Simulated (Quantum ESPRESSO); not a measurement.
# Slabs with a dipole: sawtooth correction against open boundaries, 12 covered surfaces

A covered slab has two vacuum levels. Do the two ways of removing the images' field give the same step, and what does each cost?

Set-up. Quantum ESPRESSO 7.5 (pw.x, pp.x): slabs at the tabulated lattice constant, outer layers relaxed under PBE by the unnamed code (PAW) or by pw.x, 16 to 19 Å of vacuum, cold smearing of 0.02 Ry, SCF threshold 1e-7 Ry, k-spacings of 0.17 to 0.35 Å⁻¹ (2π included); slabs of magnetic metals were started with moments, and † marks those that keep one. The work function is the vacuum level of the electrostatic potential less the Fermi level. PBE, GBRV. One run uses tefield and dipfield with eamp = 0, which switches symmetry off; the other uses ESM with bc1, which keeps it. Some slabs were also run with no correction.

The runs side by side:

| surface | dipole (e Å) | step, sawtooth (eV) | step, ESM (eV) | CPU time, sawtooth over ESM | vacuum slope uncorrected (eV/Å) |
| --- | --- | --- | --- | --- | --- |
| Al(111), 5 layers + Se on top | −0.0190 | +0.48 | +0.51 | 1.2 | 0.037 |
| Na(110), 5 layers + N on longbridge, sunk into the top layer | −0.0326 | +0.47 | +0.46 | 1.0 | - |
| Al(111), 5 layers + Si on hcp | −0.0179 | +0.46 | +0.50 | 1.3 | 0.035 |
| Fe(100), 5 layers + S on hollow † ‡ | −0.0192 | +0.42 | +0.75 | 1.8 | 0.051 |
| K(110), 5 layers + Li on hollow | −0.0427 | +0.40 | +0.38 | 1.3 | 0.034 |
| Sc(0001), 4 layers + Zn on top | −0.0167 | +0.32 | +0.30 | 2.8 | 0.025 |
| Mo(100), 5 layers + Ga on top | −0.0174 | +0.32 | +0.32 | 0.5 | - |
| Mg(0001), 4 layers + Zn on top | −0.0150 | +0.30 | +0.32 | 1.3 | 0.024 |
| Hf(0001), 4 layers + Ga on fcc | −0.0132 | +0.27 | +0.24 | 1.2 | 0.019 |
| Nb(110), 5 layers + Si on top | −0.0106 | +0.25 | +0.27 | 0.8 | 0.019 |
| Ta(100), 5 layers + Al on top | −0.0144 | +0.24 | +0.25 | 1.3 | - |
| Cu(100), 5 layers + P on bridge | −0.0085 | +0.24 | +0.20 | 1.6 | 0.015 |

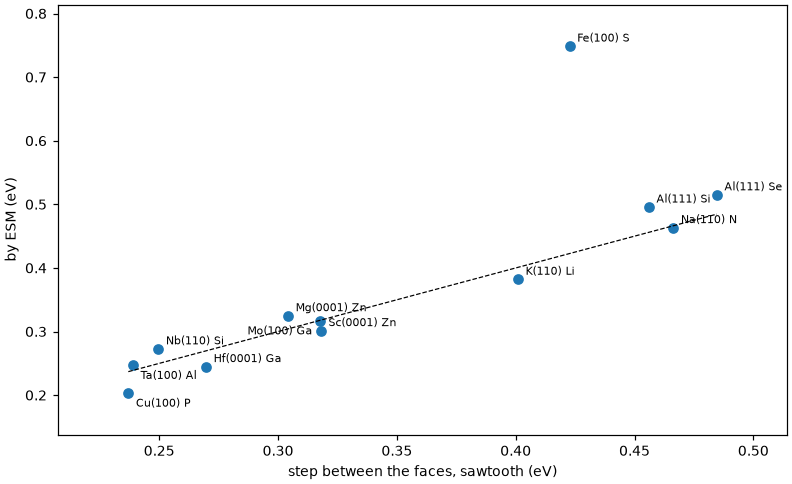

The step between covered and bare face by the two methods.

What this shows: The steps agree within 0.045 eV on average and 0.33 eV at worst (Fe(100), 5 layers + S on hollow † ‡). By hand, the step is −180.95 p/A: for Al(111), 5 layers + Se on top, −180.95 × −0.0190 / 7.102 = +0.48 eV. The sawtooth run takes 1.3 times ESM's CPU time in the median (range 0.5 to 2.8). It solves more k-points, but its median iteration count is 36 against ESM's 45. Without a correction the step is spread over the vacuum as a slope, 1.7 to 2.8 times the step divided by the cell's height, since the metal itself carries none of it.

**Limits.** Full 1×1 overlayers on one site are model structures. The bare face is held at bulk places. ‡ marks slabs whose two runs ended in unlike magnetic states or over 0.05 eV apart in energy; there the step compares two states, not two corrections. CPU times come from shared hosts of several kinds and are rough.

Measured cost of this study's runs, whether or not they are used above, on shared hosts:

| program | run | level | formula | atoms | k-mesh | cutoff | hardware | runs | wall time |
| --- | --- | --- | --- | --- | --- | --- | --- | --- | --- |
| Quantum ESPRESSO's pw.x | SCF | PBE | Al5Se; Al5Si | 6 | 12×12×1 | 40 Ry | 2 MPI ranks of Arm Neoverse V2 | 4 | 75 to 95 s each |
| Quantum ESPRESSO's pp.x | post-processing | PBE | Al5Se; Al5Si | 6 | – | – | 2 MPI ranks of Arm Neoverse V2 | 2 | 0.94 to 0.99 s each |
| Quantum ESPRESSO's pp.x | post-processing (altered settings) | PBE | Al5Se; Al5Si | 6 | – | – | 2 MPI ranks of Arm Neoverse V2 | 2 | 0.94 to 0.95 s each |
| Quantum ESPRESSO's pw.x | SCF | PBE | Na5N | 6 | 8×8×1 | 40 Ry | 2 MPI ranks of AMD EPYC 9R45 (Zen 5) | 2 | 3.4 to 3.8 min each |
| Quantum ESPRESSO's pp.x | post-processing | PBE | Na5N | 6 | – | – | 2 MPI ranks of AMD EPYC 9R45 (Zen 5) | 1 | 2.3 s |
| Quantum ESPRESSO's pw.x | SCF | PBE, spin-polarised | Fe5S | 6 | 8×8×1 | 40 Ry | 4 MPI ranks of Arm Neoverse N1 | 2 | 8.8 to 16 min each |
| Quantum ESPRESSO's pp.x | post-processing | PBE | Fe5S | 6 | – | – | 4 MPI ranks of Arm Neoverse N1 | 1 | 1.5 s |
| Quantum ESPRESSO's pp.x | post-processing (altered settings) | PBE | Fe5S | 6 | – | – | 4 MPI ranks of Arm Neoverse N1 | 1 | 1.3 s |
| Quantum ESPRESSO's pw.x | SCF | PBE | various | 5 to 6 | 6×6×1 to 12×12×1 | 40 Ry | 4 MPI ranks of Arm Neoverse V2 | 8 | 97 s to 9.2 min each |
| Quantum ESPRESSO's pp.x | post-processing | PBE | various | 5 to 6 | – | – | 4 MPI ranks of Arm Neoverse V2 | 4 | 0.89 to 1.2 s each |
| Quantum ESPRESSO's pp.x | post-processing (altered settings) | PBE | K5Li; Sc4Zn; Cu5P | 5 to 6 | – | – | 4 MPI ranks of Arm Neoverse V2 | 3 | 0.88 to 1.1 s each |
| Quantum ESPRESSO's pw.x | SCF | PBE | GaMo5; Mg4Zn; Hf4Ga | 5 to 6 | 8×8×1 to 12×12×1 | 40 Ry | 4 MPI ranks of Arm Neoverse V1 | 6 | 4.2 to 17 min each |
| Quantum ESPRESSO's pp.x | post-processing | PBE | GaMo5; Mg4Zn; Hf4Ga | 5 to 6 | – | – | 4 MPI ranks of Arm Neoverse V1 | 3 | 1.1 to 1.2 s each |
| Quantum ESPRESSO's pp.x | post-processing (altered settings) | PBE | Mg4Zn; Hf4Ga | 5 | – | – | 4 MPI ranks of Arm Neoverse V1 | 2 | 1 to 1.2 s each |
| Quantum ESPRESSO's pw.x | SCF | PBE | Nb5Si | 6 | 10×10×1 | 40 Ry | 4 MPI ranks of Intel Xeon Platinum 8559C (Emerald Rapids) | 2 | 86 s to 1.8 min each |
| Quantum ESPRESSO's pp.x | post-processing | PBE | Nb5Si | 6 | – | – | 4 MPI ranks of Intel Xeon Platinum 8559C (Emerald Rapids) | 1 | 1.2 s |
| Quantum ESPRESSO's pp.x | post-processing (altered settings) | PBE | Nb5Si | 6 | – | – | 4 MPI ranks of Intel Xeon Platinum 8559C (Emerald Rapids) | 1 | 1.4 s |

Each time is that of one step. Some steps read the files of earlier runs, which need not all be listed here.
